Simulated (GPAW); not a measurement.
# Charge redistribution in CaF₂

CaF₂, cubic, space group Fm3̄m (No. 225), a = 5.486 Å. Plotted is the PBE density from GPAW (a 550 eV cutoff and 6 × 6 × 6 k-points) minus the superposed densities of free spherical atoms, in a plane that holds the shortest Ca–F distance. The cell and the atoms were relaxed with PBE first. Red marks more electrons than in the free atoms, blue fewer; grey discs hide the 0.65 Å about each nucleus in or near the plane.

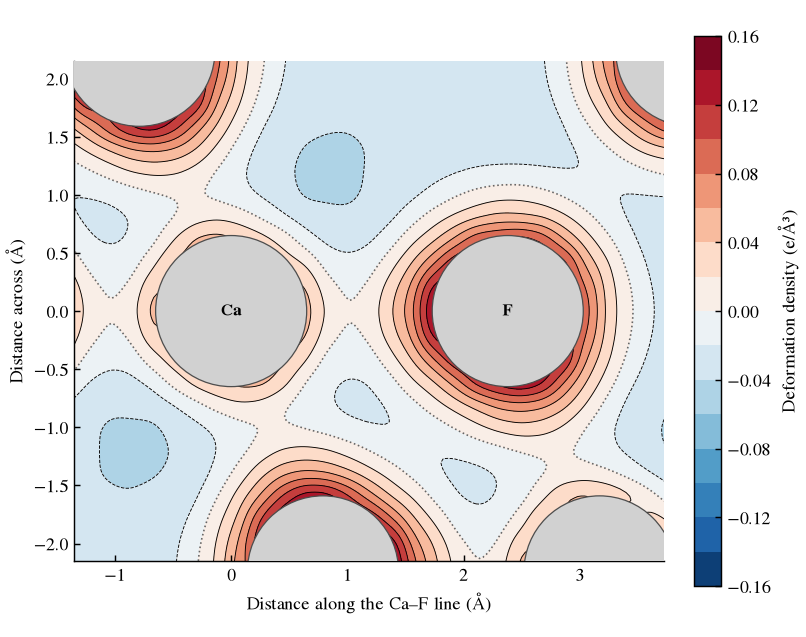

Ca and F are 2.38 Å apart. Halfway between them the deformation density is 0.008 e/Å³. Hardly any density gathers halfway, as is usual where the bonding is mostly ionic. Summed over the region nearest to each atom, the charges are F −0.08 e and Ca +0.16 e (positive: electrons lost). Charges counted in this way are much smaller than oxidation numbers. In the whole cell, more than half an ångström from the nuclei, the deformation density runs from −0.056 to 0.165 e/Å³.

Unless a measurement is named, the values are calculated.

The run (GPAW, SCF and density, PBE, CaF2, 3 atoms, k-mesh 6×6×6, cutoff 550 eV) took 4.7 s on 4 MPI ranks of Arm Neoverse V2, shared host.
